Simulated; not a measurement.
**Molecular dynamics of GeH$_{4}$ClF (part 1 of 3)**

System: GeH$_{4}$ClF.
Method: RKS PBE0/def2-SVP.

It belongs to a series of runs on one base structure; here: dynamics from the highest image of the converged band. Figures and captions count atoms from 1; the log counts them from 0 in places.

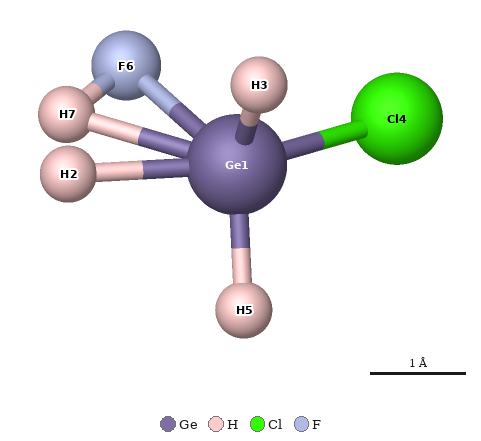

Figure 1. The starting structure (ball-and-stick view, seen at a tilt; atoms are numbered from 1 in the order of the input). Sticks mark near contacts.

The input:
```yaml
crystal:
  periodic: [false, false, false]
  atoms:
    - { symbol: Ge, position_ang: [0.024946, 0.236314, -0.065159] }
    - { symbol: H, position_ang: [0.637037, -0.336396, 1.526672] }
    - { symbol: H, position_ang: [1.359663, -0.027776, -0.75786] }
    - { symbol: Cl, position_ang: [-0.927532, 1.76749, -1.295153] }
    - { symbol: H, position_ang: [-1.079584, -0.82343, -0.005133] }
    - { symbol: F, position_ang: [0.257671, 1.693876, 1.354392] }
    - { symbol: H, position_ang: [0.554699, 0.689724, 1.752241] }
basis:
  gaussian: { orbitals: def2-SVP }
hamiltonian:
  xc: pbe0
md:
  timestep: 0.5
  n_steps: 200
  ensemble: nve
  temperature: 100.0
  initial_velocities: maxwell_boltzmann
  seed: 11483
```

Command:
```bash
dft run input.yaml --threads 2 --pin off --max-ram 3072MiB --backend cpu --events-out ev --progress --plain --runs-dir out
```

Output:
```
Engine: dft, x86_64-unknown-linux-gnu
Functional definition: PBE0
  parameter a = 0.25
  parameter kappa = 0.804
  parameter beta = 0.06672455060314922
  exchange = (1 - a)*pbe_x(kappa = kappa, mu = beta*pi^2/3) + a*exact_x
  correlation = pbe_c(beta = beta)
870 factors; integrals over basis functions are off by at most 2.8e-4 eV
mean field evaluation 1: about -71793.6172 eV, gradient 3.0e1 eV
mean field evaluation 2: about -71791.3117 eV, gradient 4.9e1 eV
mean field evaluation 4: about -71795.0087 eV, gradient 1.4e0 eV
mean field evaluation 8: about -71795.0231 eV, gradient 1.3e-2 eV
mean field -71795.02308757 eV, -2638.4184340537 hartree, gradient 1.5e-5 eV, S^2 0.000000; 0 other end points of the search recorded, 0 dependent functions left out
the calculation of the forces begins
reference -71795.02310980 eV, -2638.4184348706 hartree; 31, 31 occupied and 53, 53 virtual orbitals, 870 factors
md step     0: t =     0.00 fs  T =   100.0 K  F+E_penalty+E_count = -71795.02308757 eV  E_kin = 0.064630 eV  conserved = -71794.95845757 eV  (24 SCF iters)
these checks for a lower state are left out or cut short: starts, cluster_reference, orbital_swaps, neighbouring_geometries, increment
870 factors; integrals over basis functions are off by at most 2.7e-4 eV
mean field evaluation 16: about -71795.0112 eV, gradient 1.4e-3 eV
mean field -71795.02191829 eV, -2638.4183910833 hartree, gradient 8.7e-6 eV, S^2 0.000000; 0 other end points of the search recorded, 0 dependent functions left out
the calculation of the forces begins
reference -71795.02194054 eV, -2638.4183919010 hartree; 31, 31 occupied and 53, 53 virtual orbitals, 870 factors
md step     1: t =     0.50 fs  T =    98.2 K  F+E_penalty+E_count = -71795.02191829 eV  E_kin = 0.063469 eV  conserved = -71794.95844907 eV  (30 SCF iters)
[... from here on the SCF iterations and repeated set-up lines of each step are left out, up to the last step ...]
md step     2: t =     1.00 fs  T =    93.3 K  F+E_penalty+E_count = -71795.01870148 eV  E_kin = 0.060273 eV  conserved = -71794.95842864 eV  (29 SCF iters)
md step     3: t =     1.50 fs  T =    85.7 K  F+E_penalty+E_count = -71795.01375491 eV  E_kin = 0.055356 eV  conserved = -71794.95839873 eV  (25 SCF iters)
md step     4: t =     2.00 fs  T =    76.1 K  F+E_penalty+E_count = -71795.00754775 eV  E_kin = 0.049185 eV  conserved = -71794.95836258 eV  (25 SCF iters)
md step     5: t =     2.50 fs  T =    65.5 K  F+E_penalty+E_count = -71795.00064915 eV  E_kin = 0.042325 eV  conserved = -71794.95832397 eV  (25 SCF iters)
md step     6: t =     3.00 fs  T =    54.7 K  F+E_penalty+E_count = -71794.99366939 eV  E_kin = 0.035382 eV  conserved = -71794.95828720 eV  (24 SCF iters)
md step     7: t =     3.50 fs  T =    44.8 K  F+E_penalty+E_count = -71794.98719749 eV  E_kin = 0.028943 eV  conserved = -71794.95825469 eV  (24 SCF iters)
md step     8: t =     4.00 fs  T =    36.4 K  F+E_penalty+E_count = -71794.98174893 eV  E_kin = 0.023519 eV  conserved = -71794.95822982 eV  (24 SCF iters)
md step     9: t =     4.50 fs  T =    30.2 K  F+E_penalty+E_count = -71794.97771777 eV  E_kin = 0.019503 eV  conserved = -71794.95821461 eV  (24 SCF iters)
md step    10: t =     5.00 fs  T =    26.5 K  F+E_penalty+E_count = -71794.97534507 eV  E_kin = 0.017135 eV  conserved = -71794.95821010 eV  (23 SCF iters)
md step    11: t =     5.50 fs  T =    25.5 K  F+E_penalty+E_count = -71794.97470182 eV  E_kin = 0.016486 eV  conserved = -71794.95821589 eV  (23 SCF iters)
md step    12: t =     6.00 fs  T =    27.0 K  F+E_penalty+E_count = -71794.97569062 eV  E_kin = 0.017459 eV  conserved = -71794.95823181 eV  (23 SCF iters)
md step    13: t =     6.50 fs  T =    30.6 K  F+E_penalty+E_count = -71794.97805950 eV  E_kin = 0.019804 eV  conserved = -71794.95825551 eV  (25 SCF iters)
md step    14: t =     7.00 fs  T =    35.8 K  F+E_penalty+E_count = -71794.98143530 eV  E_kin = 0.023151 eV  conserved = -71794.95828421 eV  (23 SCF iters)
md step    15: t =     7.50 fs  T =    41.9 K  F+E_penalty+E_count = -71794.98536795 eV  E_kin = 0.027053 eV  conserved = -71794.95831454 eV  (24 SCF iters)
md step    16: t =     8.00 fs  T =    48.0 K  F+E_penalty+E_count = -71794.98938472 eV  E_kin = 0.031042 eV  conserved = -71794.95834276 eV  (24 SCF iters)
md step    17: t =     8.50 fs  T =    53.7 K  F+E_penalty+E_count = -71794.99304940 eV  E_kin = 0.034684 eV  conserved = -71794.95836519 eV  (23 SCF iters)
md step    18: t =     9.00 fs  T =    58.2 K  F+E_penalty+E_count = -71794.99602041 eV  E_kin = 0.037642 eV  conserved = -71794.95837861 eV  (24 SCF iters)
md step    19: t =     9.50 fs  T =    61.5 K  F+E_penalty+E_count = -71794.99810062 eV  E_kin = 0.039720 eV  conserved = -71794.95838078 eV  (26 SCF iters)
md step    20: t =    10.00 fs  T =    63.3 K  F+E_penalty+E_count = -71794.99927130 eV  E_kin = 0.040900 eV  conserved = -71794.95837090 eV  (25 SCF iters)
md step    21: t =    10.50 fs  T =    64.0 K  F+E_penalty+E_count = -71794.99970310 eV  E_kin = 0.041353 eV  conserved = -71794.95834996 eV  (24 SCF iters)
md step    22: t =    11.00 fs  T =    64.1 K  F+E_penalty+E_count = -71794.99973877 eV  E_kin = 0.041418 eV  conserved = -71794.95832084 eV  (25 SCF iters)
md step    23: t =    11.50 fs  T =    64.3 K  F+E_penalty+E_count = -71794.99984643 eV  E_kin = 0.041558 eV  conserved = -71794.95828808 eV  (25 SCF iters)
md step    24: t =    12.00 fs  T =    65.4 K  F+E_penalty+E_count = -71795.00054832 eV  E_kin = 0.042291 eV  conserved = -71794.95825707 eV  (24 SCF iters)
md step    25: t =    12.50 fs  T =    68.2 K  F+E_penalty+E_count = -71795.00233655 eV  E_kin = 0.044104 eV  conserved = -71794.95823297 eV  (25 SCF iters)
md step    26: t =    13.00 fs  T =    73.3 K  F+E_penalty+E_count = -71795.00559349 eV  E_kin = 0.047374 eV  conserved = -71794.95821931 eV  (24 SCF iters)
md step    27: t =    13.50 fs  T =    81.0 K  F+E_penalty+E_count = -71795.01053683 eV  E_kin = 0.052320 eV  conserved = -71794.95821730 eV  (25 SCF iters)
md step    28: t =    14.00 fs  T =    91.3 K  F+E_penalty+E_count = -71795.01720321 eV  E_kin = 0.058978 eV  conserved = -71794.95822500 eV  (25 SCF iters)
md step    29: t =    14.50 fs  T =   104.0 K  F+E_penalty+E_count = -71795.02547798 eV  E_kin = 0.067240 eV  conserved = -71794.95823797 eV  (25 SCF iters)
md step    30: t =    15.00 fs  T =   119.0 K  F+E_penalty+E_count = -71795.03516388 eV  E_kin = 0.076914 eV  conserved = -71794.95825034 eV  (25 SCF iters)
md step    31: t =    15.50 fs  T =   135.9 K  F+E_penalty+E_count = -71795.04607279 eV  E_kin = 0.087817 eV  conserved = -71794.95825588 eV  (25 SCF iters)
md step    32: t =    16.00 fs  T =   154.5 K  F+E_penalty+E_count = -71795.05812117 eV  E_kin = 0.099871 eV  conserved = -71794.95824980 eV  (31 SCF iters)
md step    33: t =    16.50 fs  T =   175.1 K  F+E_penalty+E_count = -71795.07140769 eV  E_kin = 0.113178 eV  conserved = -71794.95822920 eV  (30 SCF iters)
md step    34: t =    17.00 fs  T =   198.2 K  F+E_penalty+E_count = -71795.08625943 eV  E_kin = 0.128066 eV  conserved = -71794.95819387 eV  (30 SCF iters)
md step    35: t =    17.50 fs  T =   224.5 K  F+E_penalty+E_count = -71795.10323484 eV  E_kin = 0.145088 eV  conserved = -71794.95814702 eV  (30 SCF iters)
md step    36: t =    18.00 fs  T =   255.3 K  F+E_penalty+E_count = -71795.12307470 eV  E_kin = 0.164979 eV  conserved = -71794.95809584 eV  (30 SCF iters)
md step    37: t =    18.50 fs  T =   291.7 K  F+E_penalty+E_count = -71795.14659333 eV  E_kin = 0.188541 eV  conserved = -71794.95805192 eV  (30 SCF iters)
md step    38: t =    19.00 fs  T =   334.9 K  F+E_penalty+E_count = -71795.17450532 eV  E_kin = 0.216474 eV  conserved = -71794.95803119 eV  (30 SCF iters)
md step    39: t =    19.50 fs  T =   385.5 K  F+E_penalty+E_count = -71795.20719318 eV  E_kin = 0.249142 eV  conserved = -71794.95805148 eV  (27 SCF iters)
md step    40: t =    20.00 fs  T =   443.0 K  F+E_penalty+E_count = -71795.24445417 eV  E_kin = 0.286327 eV  conserved = -71794.95812732 eV  (30 SCF iters)
md step    41: t =    20.50 fs  T =   506.1 K  F+E_penalty+E_count = -71795.28531906 eV  E_kin = 0.327062 eV  conserved = -71794.95825731 eV  (29 SCF iters)
md step    42: t =    21.00 fs  T =   572.0 K  F+E_penalty+E_count = -71795.32811950 eV  E_kin = 0.369710 eV  conserved = -71794.95840966 eV  (29 SCF iters)
md step    43: t =    21.50 fs  T =   638.2 K  F+E_penalty+E_count = -71795.37100873 eV  E_kin = 0.412493 eV  conserved = -71794.95851558 eV  (29 SCF iters)
md step    44: t =    22.00 fs  T =   703.2 K  F+E_penalty+E_count = -71795.41299223 eV  E_kin = 0.454500 eV  conserved = -71794.95849261 eV  (29 SCF iters)
md step    45: t =    22.50 fs  T =   768.6 K  F+E_penalty+E_count = -71795.45506230 eV  E_kin = 0.496749 eV  conserved = -71794.95831335 eV  (28 SCF iters)
md step    46: t =    23.00 fs  T =   839.2 K  F+E_penalty+E_count = -71795.50042632 eV  E_kin = 0.542349 eV  conserved = -71794.95807689 eV  (28 SCF iters)
md step    47: t =    23.50 fs  T =   920.5 K  F+E_penalty+E_count = -71795.55288711 eV  E_kin = 0.594909 eV  conserved = -71794.95797845 eV  (28 SCF iters)
md step    48: t =    24.00 fs  T =  1014.7 K  F+E_penalty+E_count = -71795.61394851 eV  E_kin = 0.655804 eV  conserved = -71794.95814414 eV  (29 SCF iters)
md step    49: t =    24.50 fs  T =  1118.0 K  F+E_penalty+E_count = -71795.68105472 eV  E_kin = 0.722566 eV  conserved = -71794.95848895 eV  (30 SCF iters)
md step    50: t =    25.00 fs  T =  1222.5 K  F+E_penalty+E_count = -71795.74889094 eV  E_kin = 0.790103 eV  conserved = -71794.95878764 eV  (29 SCF iters)
md step    51: t =    25.50 fs  T =  1321.1 K  F+E_penalty+E_count = -71795.81272959 eV  E_kin = 0.853856 eV  conserved = -71794.95887398 eV  (30 SCF iters)
md step    52: t =    26.00 fs  T =  1411.5 K  F+E_penalty+E_count = -71795.87100833 eV  E_kin = 0.912268 eV  conserved = -71794.95874082 eV  (30 SCF iters)
md step    53: t =    26.50 fs  T =  1496.3 K  F+E_penalty+E_count = -71795.92556499 eV  E_kin = 0.967067 eV  conserved = -71794.95849784 eV  (30 SCF iters)
md step    54: t =    27.00 fs  T =  1580.9 K  F+E_penalty+E_count = -71795.98003424 eV  E_kin = 1.021753 eV  conserved = -71794.95828137 eV  (28 SCF iters)
md step    55: t =    27.50 fs  T =  1670.3 K  F+E_penalty+E_count = -71796.03772433 eV  E_kin = 1.079528 eV  conserved = -71794.95819665 eV  (28 SCF iters)
md step    56: t =    28.00 fs  T =  1766.4 K  F+E_penalty+E_count = -71796.09993476 eV  E_kin = 1.141642 eV  conserved = -71794.95829313 eV  (28 SCF iters)
md step    57: t =    28.50 fs  T =  1867.0 K  F+E_penalty+E_count = -71796.16516713 eV  E_kin = 1.206614 eV  conserved = -71794.95855274 eV  (28 SCF iters)
md step    58: t =    29.00 fs  T =  1965.9 K  F+E_penalty+E_count = -71796.22945728 eV  E_kin = 1.270580 eV  conserved = -71794.95887752 eV  (25 SCF iters)
md step    59: t =    29.50 fs  T =  2056.1 K  F+E_penalty+E_count = -71796.28797795 eV  E_kin = 1.328880 eV  conserved = -71794.95909799 eV  (28 SCF iters)
md step    60: t =    30.00 fs  T =  2133.1 K  F+E_penalty+E_count = -71796.33767231 eV  E_kin = 1.378625 eV  conserved = -71794.95904686 eV  (28 SCF iters)
md step    61: t =    30.50 fs  T =  2198.6 K  F+E_penalty+E_count = -71796.37967540 eV  E_kin = 1.420962 eV  conserved = -71794.95871317 eV  (28 SCF iters)
md step    62: t =    31.00 fs  T =  2260.4 K  F+E_penalty+E_count = -71796.41926190 eV  E_kin = 1.460919 eV  conserved = -71794.95834295 eV  (28 SCF iters)
md step    63: t =    31.50 fs  T =  2326.7 K  F+E_penalty+E_count = -71796.46204908 eV  E_kin = 1.503768 eV  conserved = -71794.95828080 eV  (28 SCF iters)
md step    64: t =    32.00 fs  T =  2398.8 K  F+E_penalty+E_count = -71796.50896609 eV  E_kin = 1.550349 eV  conserved = -71794.95861675 eV  (28 SCF iters)
md step    65: t =    32.50 fs  T =  2469.3 K  F+E_penalty+E_count = -71796.55498192 eV  E_kin = 1.595902 eV  conserved = -71794.95908036 eV  (28 SCF iters)
md step    66: t =    33.00 fs  T =  2527.8 K  F+E_penalty+E_count = -71796.59303150 eV  E_kin = 1.633695 eV  conserved = -71794.95933685 eV  (28 SCF iters)
md step    67: t =    33.50 fs  T =  2568.1 K  F+E_penalty+E_count = -71796.61902890 eV  E_kin = 1.659752 eV  conserved = -71794.95927648 eV  (28 SCF iters)
md step    68: t =    34.00 fs  T =  2591.2 K  F+E_penalty+E_count = -71796.63371176 eV  E_kin = 1.674692 eV  conserved = -71794.95902020 eV  (28 SCF iters)
md step    69: t =    34.50 fs  T =  2602.9 K  F+E_penalty+E_count = -71796.64100900 eV  E_kin = 1.682256 eV  conserved = -71794.95875303 eV  (28 SCF iters)
md step    70: t =    35.00 fs  T =  2609.5 K  F+E_penalty+E_count = -71796.64514775 eV  E_kin = 1.686523 eV  conserved = -71794.95862450 eV  (28 SCF iters)
md step    71: t =    35.50 fs  T =  2614.2 K  F+E_penalty+E_count = -71796.64827977 eV  E_kin = 1.689578 eV  conserved = -71794.95870158 eV  (28 SCF iters)
md step    72: t =    36.00 fs  T =  2615.5 K  F+E_penalty+E_count = -71796.64937665 eV  E_kin = 1.690412 eV  conserved = -71794.95896484 eV  (28 SCF iters)
md step    73: t =    36.50 fs  T =  2607.5 K  F+E_penalty+E_count = -71796.64451543 eV  E_kin = 1.685200 eV  conserved = -71794.95931496 eV  (28 SCF iters)
md step    74: t =    37.00 fs  T =  2582.3 K  F+E_penalty+E_count = -71796.62853204 eV  E_kin = 1.668957 eV  conserved = -71794.95957467 eV  (28 SCF iters)
md step    75: t =    37.50 fs  T =  2534.8 K  F+E_penalty+E_count = -71796.59782206 eV  E_kin = 1.638270 eV  conserved = -71794.95955201 eV  (30 SCF iters)
md step    76: t =    38.00 fs  T =  2466.3 K  F+E_penalty+E_count = -71796.55318230 eV  E_kin = 1.593986 eV  conserved = -71794.95919619 eV  (27 SCF iters)
md step    77: t =    38.50 fs  T =  2385.4 K  F+E_penalty+E_count = -71796.50042328 eV  E_kin = 1.541708 eV  conserved = -71794.95871494 eV  (30 SCF iters)
md step    78: t =    39.00 fs  T =  2303.2 K  F+E_penalty+E_count = -71796.44706164 eV  E_kin = 1.488586 eV  conserved = -71794.95847544 eV  (30 SCF iters)
md step    79: t =    39.50 fs  T =  2225.4 K  F+E_penalty+E_count = -71796.39691327 eV  E_kin = 1.438275 eV  conserved = -71794.95863799 eV  (31 SCF iters)
md step    80: t =    40.00 fs  T =  2148.9 K  F+E_penalty+E_count = -71796.34778885 eV  E_kin = 1.388817 eV  conserved = -71794.95897213 eV  (31 SCF iters)
md step    81: t =    40.50 fs  T =  2066.7 K  F+E_penalty+E_count = -71796.29480794 eV  E_kin = 1.335689 eV  conserved = -71794.95911889 eV  (31 SCF iters)
md step    82: t =    41.00 fs  T =  1975.5 K  F+E_penalty+E_count = -71796.23571962 eV  E_kin = 1.276793 eV  conserved = -71794.95892678 eV  (31 SCF iters)
md step    83: t =    41.50 fs  T =  1879.7 K  F+E_penalty+E_count = -71796.17336137 eV  E_kin = 1.214864 eV  conserved = -71794.95849723 eV  (31 SCF iters)
md step    84: t =    42.00 fs  T =  1789.1 K  F+E_penalty+E_count = -71796.11430550 eV  E_kin = 1.156272 eV  conserved = -71794.95803382 eV  (31 SCF iters)
md step    85: t =    42.50 fs  T =  1714.5 K  F+E_penalty+E_count = -71796.06577923 eV  E_kin = 1.108073 eV  conserved = -71794.95770669 eV  (31 SCF iters)
md step    86: t =    43.00 fs  T =  1663.8 K  F+E_penalty+E_count = -71796.03293809 eV  E_kin = 1.075331 eV  conserved = -71794.95760669 eV  (23 SCF iters)
md step    87: t =    43.50 fs  T =  1639.5 K  F+E_penalty+E_count = -71796.01737355 eV  E_kin = 1.059634 eV  conserved = -71794.95773932 eV  (23 SCF iters)
md step    88: t =    44.00 fs  T =  1638.6 K  F+E_penalty+E_count = -71796.01703267 eV  E_kin = 1.059009 eV  conserved = -71794.95802398 eV  (23 SCF iters)
md step    89: t =    44.50 fs  T =  1654.4 K  F+E_penalty+E_count = -71796.02756058 eV  E_kin = 1.069261 eV  conserved = -71794.95829911 eV  (23 SCF iters)
```

The PBE0/def2-SVP dynamics run behind this (7 atoms in its input) needed 4.2 min on 2 threads of Intel Xeon Platinum 8488C (Sapphire Rapids), with a peak memory of 0.19 GiB. The host was shared with other jobs. The program was a development build.
